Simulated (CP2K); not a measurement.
# Core excitations of chloroallene, part 2 of 2

Aim: the absorption lines of gas-phase chloroallene (Cl L₂,₃ and C K edges), atom by atom, and how they depend on functional, basis and the core-level correction.

CP2K 2026.2; core excitations of chloroallene by linear-response TDDFT with core-valence separation.

So far. Step 2 (Geometry): The optimisation converged. Bond lengths (Å): C1–C2 1.309, C2–C3 1.308, C3–Cl4 1.751, C–H 1.089 to 1.093. Step 4 (GW2X correction, Cl L₂,₃ edge): The lowest line over the strength cut lies at 202.32 eV, against 198.69 eV (PBEh(45%), aug-pc-1).

### Step 5. C K edge, PBEh(45%), aug-pc-1

Level of this step: core excitations by linear-response TDDFT with core-valence separation, all-electron GAPW, PBEh(45%) (CP2K).

One atom of each bonding pattern is excited: C1 (bonded to C and 2 H), C2 (bonded to 2 C) and C3 (bonded to C, Cl and H).

File run.inp:

```
&GLOBAL
  PROJECT mol
  RUN_TYPE ENERGY
  PRINT_LEVEL LOW
  PREFERRED_DIAG_LIBRARY SCALAPACK
&END GLOBAL
&FORCE_EVAL
  &DFT
    BASIS_SET_FILE_NAME EMSL_BASIS_SETS
    POTENTIAL_FILE_NAME POTENTIAL
    AUTO_BASIS RI_XAS MEDIUM
    CHARGE 0
    &MGRID
      CUTOFF 300
      REL_CUTOFF 50
      NGRIDS 5
    &END MGRID
    &QS
      METHOD GAPW
    &END QS
    &POISSON
      PERIODIC NONE
      PSOLVER WAVELET
    &END POISSON
    &SCF
      SCF_GUESS ATOMIC
      EPS_SCF 1.0E-07
      MAX_SCF 60
    &END SCF
    &XC
      &XC_FUNCTIONAL
        &HYB_GGA_XC_PBEH
          _BETA 0.45
        &END HYB_GGA_XC_PBEH
      &END XC_FUNCTIONAL
      &HF
        FRACTION 0.45
        &MEMORY
          MAX_MEMORY 4800
        &END MEMORY
      &END HF
    &END XC
    &XAS_TDP
      &DONOR_STATES
        DEFINE_EXCITED BY_INDEX
        ATOM_LIST 1 2 3
        STATE_TYPES 1s 1s 1s
        N_SEARCH 8
        LOCALIZE
      &END DONOR_STATES
      TAMM_DANCOFF T
      N_EXCITED 30
      GRID C 150 200
      &KERNEL
        RI_REGION 3
        &XC_FUNCTIONAL
          &HYB_GGA_XC_PBEH
            _BETA 0.45
          &END HYB_GGA_XC_PBEH
        &END XC_FUNCTIONAL
        &EXACT_EXCHANGE
          FRACTION 0.45
        &END EXACT_EXCHANGE
      &END KERNEL
    &END XAS_TDP
    &LOCALIZE
    &END LOCALIZE
  &END DFT
  &SUBSYS
    &CELL
      ABC 13 13 13
      PERIODIC NONE
    &END CELL
    &TOPOLOGY
      &CENTER_COORDINATES
      &END CENTER_COORDINATES
    &END TOPOLOGY
    &COORD
      C    -1.369794    0.023191    0.039387
      C    -0.064852   -0.063344   -0.012532
      C     1.237471   -0.169302   -0.068102
      Cl    2.312590    1.185711    0.204050
      H    -1.959868    0.264107   -0.848057
      H    -1.912883   -0.140022    0.973386
      H     1.757336   -1.100341   -0.288133
    &END COORD
    &KIND C
      BASIS_SET aug-pc-1
      POTENTIAL ALL
    &END KIND
    &KIND Cl
      BASIS_SET aug-pc-1
      POTENTIAL ALL
    &END KIND
    &KIND H
      BASIS_SET aug-pc-1
      POTENTIAL ALL
    &END KIND
  &END SUBSYS
&END FORCE_EVAL
```

On the command line:

```
$ OMP_NUM_THREADS=2 cp2k.psmp -i run.inp -o run.out
```

Numbers of over 12 decimals in the logs are rounded to 6 here.

What it wrote:

```text
 [... SCF ...]
 Total energy:                                              -575.973251
 [...]
  # Start of calculations for donor state of type 1s for atom   2 of kind C
    The following localized MO(s) have been associated with the donor state(s)
    based on the overlap with the components of a minimal STO basis:
                                             Spin   MO index     overlap(sum)
                                                1          3          0.99009
[...]
Mulliken population analysis retricted to the associated MO(s) yields:
                                                  Spin  MO index     charge
                                                     1         4      0.991
    Calculations done:
    First singlet XAS excitation energy (eV):                280.944942
  !===========================================================================!
  !     End of TDDFPT driven X-rays absorption spectroscopy calculations      !
  !===========================================================================!
 ENERGY| Total FORCE_EVAL ( QS ) energy [hartree]           -575.973251
```

Run time: 45 s. Hardware: 2 threads of Arm Neoverse V2, shared host; peak memory 1.4 GiB; 74 s of CPU time.

123 basis functions. The leading line of an atom is its first one with 35 % of the strongest within 2.5 eV of its lowest line over the strength cut. The first lines with a strength over 0.0015, states within 0.01 eV together:

```csv
atom,energy (eV),states,"strength, one atom"
C1 (bonded to C and 2 H),280.94,1,0.0509
,283.55,1,0.0043
,284.38,1,0.0033
,285.42,1,0.0129
,285.51,1,0.0039
,285.88,1,0.0047
,286.62,1,0.0029
C2 (bonded to 2 C),281.08,1,0.0514
,281.50,1,0.0586
,285.70,1,0.0031
,286.08,1,0.0036
,287.94,1,0.0018
,288.23,1,0.0016
,288.53,1,0.0030
"C3 (bonded to C, Cl and H)",282.67,1,0.0522
,283.05,1,0.0331
,285.32,1,0.0073
,286.27,1,0.0096
,286.73,1,0.0109
,286.99,1,0.0023
,287.21,1,0.0040
```

On this uncorrected scale the thresholds (GW2X ionisation energy less its shift, from the run below) lie at C1 286.6, C2 286.8 and C3 287.7 eV; lines above them are discretised continuum.

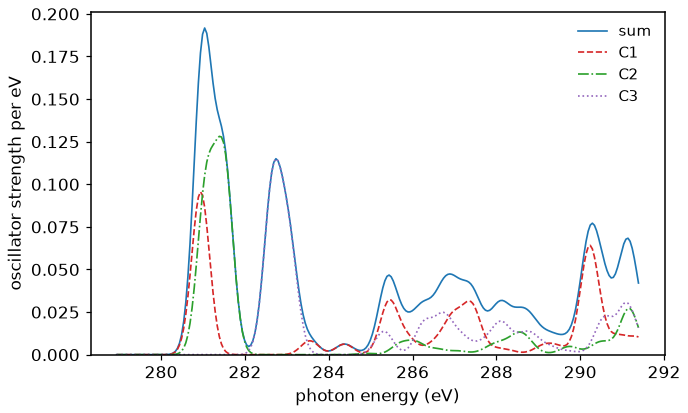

The C K spectrum of all atoms, Gaussian full width 0.5 eV.

### Step 6. GW2X correction, C K edge

Changed: GW2X switched on. The orbitals of the earlier run with this functional and basis are copied in, so most of the SCF is skipped.

Changes to run.inp since step 5:

```diff
@@ -25,3 +25,3 @@
     &SCF
-      SCF_GUESS ATOMIC
+      SCF_GUESS RESTART
       EPS_SCF 1.0E-07
@@ -64,2 +64,4 @@
       &END KERNEL
+      &GW2X
+      &END GW2X
     &END XAS_TDP
```

What it wrote:

```text
 [... SCF ...]
 Total energy:                                              -575.973251
 [...]
  # Start of calculations for donor state of type 1s for atom   2 of kind C
    The following localized MO(s) have been associated with the donor state(s)
    based on the overlap with the components of a minimal STO basis:
                                             Spin   MO index     overlap(sum)
                                                1          3          0.99009
[...]
4                        0.000005
      Final GW2X shift for this donor MO (eV):   5.794095
    Calculations done:
    First singlet XAS excitation energy (eV):                286.739040
    Ionization potentials for XPS (GW2X):                    292.350524
  !===========================================================================!
  !     End of TDDFPT driven X-rays absorption spectroscopy calculations      !
  !===========================================================================!
 ENERGY| Total FORCE_EVAL ( QS ) energy [hartree]           -574.730962
```

The job ended after 18 s (2 threads; peak memory 1.4 GiB; 30 s of CPU time).

The closing ENERGY line (-574.731 Ha) differs from the SCF total energy (-575.973 Ha); it is printed after the GW2X step and isn't used here.

Against PBEh(45%) in aug-pc-1, the leading lines move by +5.80 eV (C1, to 286.74), +5.46 eV (C2, to 286.54) and +5.28 eV (C3, to 287.95).

```
atom  GW2X shift (eV)  core ionisation energy (eV)  leading line (eV)  term value (eV)
  C1             5.79                       292.35             286.74             5.61
  C2             5.46                       292.26             286.54             5.72
  C3             5.28                       292.95             287.95             5.00
```

### Step 7. Another functional, Cl L₂,₃ edge

Changed: functional from PBEh(45%) to PBEh(60%).

File run.inp:

```
&GLOBAL
  PROJECT mol
  RUN_TYPE ENERGY
  PRINT_LEVEL LOW
  PREFERRED_DIAG_LIBRARY SCALAPACK
&END GLOBAL
&FORCE_EVAL
  &DFT
    BASIS_SET_FILE_NAME EMSL_BASIS_SETS
    POTENTIAL_FILE_NAME POTENTIAL
    AUTO_BASIS RI_XAS MEDIUM
    CHARGE 0
    &MGRID
      CUTOFF 300
      REL_CUTOFF 50
      NGRIDS 5
    &END MGRID
    &QS
      METHOD GAPW
    &END QS
    &POISSON
      PERIODIC NONE
      PSOLVER WAVELET
    &END POISSON
    &SCF
      SCF_GUESS ATOMIC
      EPS_SCF 1.0E-07
      MAX_SCF 60
    &END SCF
    &RELATIVISTIC
      METHOD ZORA
      ZORA_TYPE MP
      TRANSFORMATION ATOM
    &END RELATIVISTIC
    &XC
      &XC_FUNCTIONAL
        &HYB_GGA_XC_PBEH
          _BETA 0.60
        &END HYB_GGA_XC_PBEH
      &END XC_FUNCTIONAL
      &HF
        FRACTION 0.6
        &MEMORY
          MAX_MEMORY 4800
        &END MEMORY
      &END HF
    &END XC
    &XAS_TDP
      &DONOR_STATES
        DEFINE_EXCITED BY_INDEX
        ATOM_LIST 4
        STATE_TYPES 2p
        N_SEARCH 8
        LOCALIZE
      &END DONOR_STATES
      TAMM_DANCOFF T
      N_EXCITED 16
      EXCITATIONS RCS_SINGLET
      EXCITATIONS RCS_TRIPLET
      SOC
      GRID Cl 150 200
      &KERNEL
        RI_REGION 3
        &XC_FUNCTIONAL
          &HYB_GGA_XC_PBEH
            _BETA 0.60
          &END HYB_GGA_XC_PBEH
        &END XC_FUNCTIONAL
        &EXACT_EXCHANGE
          FRACTION 0.6
        &END EXACT_EXCHANGE
      &END KERNEL
    &END XAS_TDP
    &LOCALIZE
    &END LOCALIZE
  &END DFT
  &SUBSYS
    &CELL
      ABC 13 13 13
      PERIODIC NONE
    &END CELL
    &TOPOLOGY
      &CENTER_COORDINATES
      &END CENTER_COORDINATES
    &END TOPOLOGY
    &COORD
      C    -1.369794    0.023191    0.039387
      C    -0.064852   -0.063344   -0.012532
      C     1.237471   -0.169302   -0.068102
      Cl    2.312590    1.185711    0.204050
      H    -1.959868    0.264107   -0.848057
      H    -1.912883   -0.140022    0.973386
      H     1.757336   -1.100341   -0.288133
    &END COORD
    &KIND C
      BASIS_SET aug-pc-1
      POTENTIAL ALL
    &END KIND
    &KIND Cl
      BASIS_SET aug-pc-1
      POTENTIAL ALL
    &END KIND
    &KIND H
      BASIS_SET aug-pc-1
      POTENTIAL ALL
    &END KIND
  &END SUBSYS
&END FORCE_EVAL
```

What it wrote:

```text
 [... SCF ...]
 Total energy:                                              -578.086153
 [...]
  # Start of calculations for donor state of type 2p for atom   4 of kind Cl
    The following localized MO(s) have been associated with the donor state(s)
    based on the overlap with the components of a minimal STO basis:
                                             Spin   MO index     overlap(sum)
                                                1          6          1.53913
[...]
1         8      1.001
    Calculations done:
    First singlet XAS excitation energy (eV):                202.466962
    First triplet XAS excitation energy (eV):                202.150008
    First SOC XAS excitation energy (eV):                    201.647152
  !===========================================================================!
  !     End of TDDFPT driven X-rays absorption spectroscopy calculations      !
  !===========================================================================!
 ENERGY| Total FORCE_EVAL ( QS ) energy [hartree]           -578.086153
```

Run time: 44 s. Hardware: 2 threads; peak memory 1.4 GiB; 72 s of CPU time.

The lowest line over the strength cut lies at 201.84 eV, against 198.69 eV (PBEh(45%), aug-pc-1).

### Step 8. Another functional, C K edge

Changed: functional from PBEh(45%) to PBE.

Changes to run.inp since step 5:

```diff
@@ -31,12 +31,5 @@
       &XC_FUNCTIONAL
-        &HYB_GGA_XC_PBEH
-          _BETA 0.45
-        &END HYB_GGA_XC_PBEH
+        &PBE
+        &END PBE
       &END XC_FUNCTIONAL
-      &HF
-        FRACTION 0.45
-        &MEMORY
-          MAX_MEMORY 4800
-        &END MEMORY
-      &END HF
     &END XC
@@ -56,9 +49,5 @@
         &XC_FUNCTIONAL
-          &HYB_GGA_XC_PBEH
-            _BETA 0.45
-          &END HYB_GGA_XC_PBEH
+          &PBE
+          &END PBE
         &END XC_FUNCTIONAL
-        &EXACT_EXCHANGE
-          FRACTION 0.45
-        &END EXACT_EXCHANGE
       &END KERNEL
```

What it wrote:

```text
 [... SCF ...]
 Total energy:                                              -575.902539
 [...]
  # Start of calculations for donor state of type 1s for atom   2 of kind C
    The following localized MO(s) have been associated with the donor state(s)
    based on the overlap with the components of a minimal STO basis:
                                             Spin   MO index     overlap(sum)
                                                1          3          0.98620
[...]
Mulliken population analysis retricted to the associated MO(s) yields:
                                                  Spin  MO index     charge
                                                     1         4      0.987
    Calculations done:
    First singlet XAS excitation energy (eV):                268.124496
  !===========================================================================!
  !     End of TDDFPT driven X-rays absorption spectroscopy calculations      !
  !===========================================================================!
 ENERGY| Total FORCE_EVAL ( QS ) energy [hartree]           -575.902539
```

Run time: 44 s. Hardware: 2 threads; peak memory 1.2 GiB; 71 s of CPU time.

Against PBEh(45%) in aug-pc-1, the leading lines move by -12.82 eV (C1, to 268.12) and -12.87 eV (C2, to 268.21); the strength of C1's goes from 0.0509 to 0.0234. For C3 the rule picks another line of the list in the two runs, so no shift is given. The next line of C1 over the strength cut lies 2.20 eV higher, against 2.61.

### Step 9. GW2X on another functional, Cl L₂,₃ edge

Changed: functional from PBEh(45%) to PBEh(60%) and GW2X switched on. The orbitals of the earlier run with this functional and basis are copied in, so most of the SCF is skipped.

File run.inp:

```
&GLOBAL
  PROJECT mol
  RUN_TYPE ENERGY
  PRINT_LEVEL LOW
  PREFERRED_DIAG_LIBRARY SCALAPACK
&END GLOBAL
&FORCE_EVAL
  &DFT
    BASIS_SET_FILE_NAME EMSL_BASIS_SETS
    POTENTIAL_FILE_NAME POTENTIAL
    AUTO_BASIS RI_XAS MEDIUM
    CHARGE 0
    &MGRID
      CUTOFF 300
      REL_CUTOFF 50
      NGRIDS 5
    &END MGRID
    &QS
      METHOD GAPW
    &END QS
    &POISSON
      PERIODIC NONE
      PSOLVER WAVELET
    &END POISSON
    &SCF
      SCF_GUESS RESTART
      EPS_SCF 1.0E-07
      MAX_SCF 60
    &END SCF
    &RELATIVISTIC
      METHOD ZORA
      ZORA_TYPE MP
      TRANSFORMATION ATOM
    &END RELATIVISTIC
    &XC
      &XC_FUNCTIONAL
        &HYB_GGA_XC_PBEH
          _BETA 0.60
        &END HYB_GGA_XC_PBEH
      &END XC_FUNCTIONAL
      &HF
        FRACTION 0.6
        &MEMORY
          MAX_MEMORY 4800
        &END MEMORY
      &END HF
    &END XC
    &XAS_TDP
      &DONOR_STATES
        DEFINE_EXCITED BY_INDEX
        ATOM_LIST 4
        STATE_TYPES 2p
        N_SEARCH 8
        LOCALIZE
      &END DONOR_STATES
      TAMM_DANCOFF T
      N_EXCITED 16
      EXCITATIONS RCS_SINGLET
      EXCITATIONS RCS_TRIPLET
      SOC
      GRID Cl 150 200
      &KERNEL
        RI_REGION 3
        &XC_FUNCTIONAL
          &HYB_GGA_XC_PBEH
            _BETA 0.60
          &END HYB_GGA_XC_PBEH
        &END XC_FUNCTIONAL
        &EXACT_EXCHANGE
          FRACTION 0.6
        &END EXACT_EXCHANGE
      &END KERNEL
      &GW2X
      &END GW2X
    &END XAS_TDP
    &LOCALIZE
    &END LOCALIZE
  &END DFT
  &SUBSYS
    &CELL
      ABC 13 13 13
      PERIODIC NONE
    &END CELL
    &TOPOLOGY
      &CENTER_COORDINATES
      &END CENTER_COORDINATES
    &END TOPOLOGY
    &COORD
      C    -1.369794    0.023191    0.039387
      C    -0.064852   -0.063344   -0.012532
      C     1.237471   -0.169302   -0.068102
      Cl    2.312590    1.185711    0.204050
      H    -1.959868    0.264107   -0.848057
      H    -1.912883   -0.140022    0.973386
      H     1.757336   -1.100341   -0.288133
    &END COORD
    &KIND C
      BASIS_SET aug-pc-1
      POTENTIAL ALL
    &END KIND
    &KIND Cl
      BASIS_SET aug-pc-1
      POTENTIAL ALL
    &END KIND
    &KIND H
      BASIS_SET aug-pc-1
      POTENTIAL ALL
    &END KIND
  &END SUBSYS
&END FORCE_EVAL
```

What it wrote:

```text
 [... SCF ...]
 Total energy:                                              -578.086153
 [...]
  # Start of calculations for donor state of type 2p for atom   4 of kind Cl
    The following localized MO(s) have been associated with the donor state(s)
    based on the overlap with the components of a minimal STO basis:
                                             Spin   MO index     overlap(sum)
                                                1          6          1.53913
[...]
First SOC XAS excitation energy (eV):                    200.883019
    Ionization potentials for XPS (GW2X + SOC):              208.545472
                                                             207.079836
                                                             206.943421
  !===========================================================================!
  !     End of TDDFPT driven X-rays absorption spectroscopy calculations      !
  !===========================================================================!
 ENERGY| Total FORCE_EVAL ( QS ) energy [hartree]           -576.821602
```

The job ended after 13 s (2 threads; peak memory 1.4 GiB).

The closing ENERGY line (-576.822 Ha) differs from the SCF total energy (-578.086 Ha); it is printed after the GW2X step and isn't used here.

The lowest line over the strength cut lies at 201.11 eV, against 198.69 eV (PBEh(45%), aug-pc-1).

Core ionisation energies at this level: Cl4 206.94/207.08/208.55 eV; the 2p½ level lies 1.53 eV above the 2p3/2 pair.

### Step 10. Another basis, C K edge

Changed: basis from aug-pc-1 to pc-1.

Changes to run.inp since step 5:

```diff
@@ -87,3 +87,3 @@
     &KIND C
-      BASIS_SET aug-pc-1
+      BASIS_SET pc-1
       POTENTIAL ALL
@@ -91,3 +91,3 @@
     &KIND Cl
-      BASIS_SET aug-pc-1
+      BASIS_SET pc-1
       POTENTIAL ALL
@@ -95,3 +95,3 @@
     &KIND H
-      BASIS_SET aug-pc-1
+      BASIS_SET pc-1
       POTENTIAL ALL
```

What it wrote:

```text
 [... SCF ...]
 Total energy:                                              -575.964075
 [...]
  # Start of calculations for donor state of type 1s for atom   2 of kind C
    The following localized MO(s) have been associated with the donor state(s)
    based on the overlap with the components of a minimal STO basis:
                                             Spin   MO index     overlap(sum)
                                                1          3          0.99770
[...]
Mulliken population analysis retricted to the associated MO(s) yields:
                                                  Spin  MO index     charge
                                                     1         4      0.997
    Calculations done:
    First singlet XAS excitation energy (eV):                280.870079
  !===========================================================================!
  !     End of TDDFPT driven X-rays absorption spectroscopy calculations      !
  !===========================================================================!
 ENERGY| Total FORCE_EVAL ( QS ) energy [hartree]           -575.964075
```

Elapsed: 31 s, on 2 threads; peak memory 1.2 GiB; 49 s of CPU time.

Against PBEh(45%) in aug-pc-1, the leading lines move by -0.07 eV (C1, to 280.87), -0.09 eV (C2, to 280.99) and -0.12 eV (C3, to 282.55).

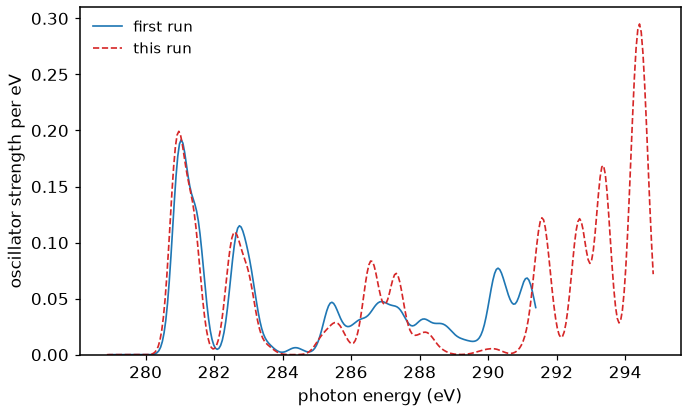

This run beside the first.

### Step 11. The Cl L₂,₃ edge level by level

```
           level  exact exchange (%)  Cl4 (eV)
       PBEh(45%)                  45     198.7
       PBEh(60%)                  60     201.8
PBEh(45%) + GW2X                  45     202.3
PBEh(60%) + GW2X                  60     201.1
```

First maxima of the broadened partial spectra.

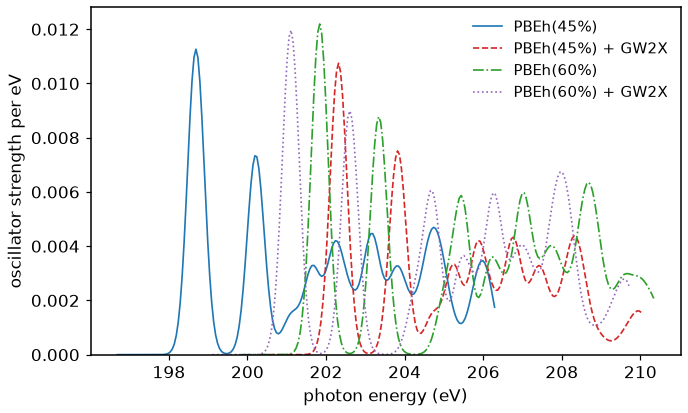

The spectrum at each level.

### Step 12. The C K edge level by level

```
           level  exact exchange (%)  C1 (eV)  C2 (eV)  C3 (eV)
             PBE                   0   268.12   268.21  270.01*
       PBEh(45%)                  45   280.94   281.08   282.67
PBEh(45%) + GW2X                  45   286.74   286.54   287.95
```

Leading lines; a star marks one with a weaker line over the strength cut below it.

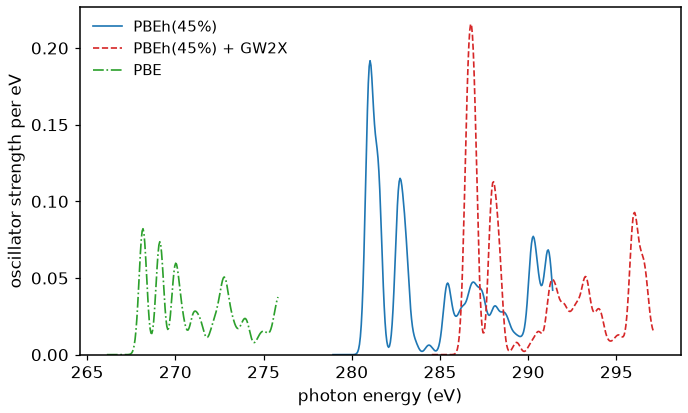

The spectrum at each level.

### Step 13. Summary of results

- C 1s ionisation energy, PBEh(45%) + GW2X: C1 292.35, C2 292.26 and C3 292.95 eV
- Cl L₂,₃ edge, leading lines, PBEh(45%) + GW2X: Cl4 202.32 eV
- C K edge, leading lines, PBEh(45%) + GW2X: C1 286.74 eV, C2 286.54 eV and C3 287.95 eV

**Reading.** At the C K edge the leading line of C1 moves from 268.1 eV (PBE) to 280.9 eV (PBEh(45%)); with GW2X it lies at 286.7 eV (PBEh(45%)). At PBEh(45%) + GW2X the leading lines run from C2 (bonded to 2 C) to C3 (bonded to C, Cl and H) over 1.41 eV. Lines are vertical, at one geometry, with no vibrational structure. GW2X ionisation energies and lines can be off by 1 to 2 eV either way, and a good line position may hide errors that cancel. Rydberg lines, and the discretised continuum above threshold, depend on the basis and the box.

[Banner, clock and machine lines of the logs are left out without a mark of their own.]

[Logs are printed without paths, hosts, clocks, repeated set-up lines and the standing remarks that a program may print on its own settings, such as how far it seeks lower states.]

[Hosts, paths, dates, database ids (printed as entryN), source tags and the programs' standing remarks are cut or masked in the printed files.]
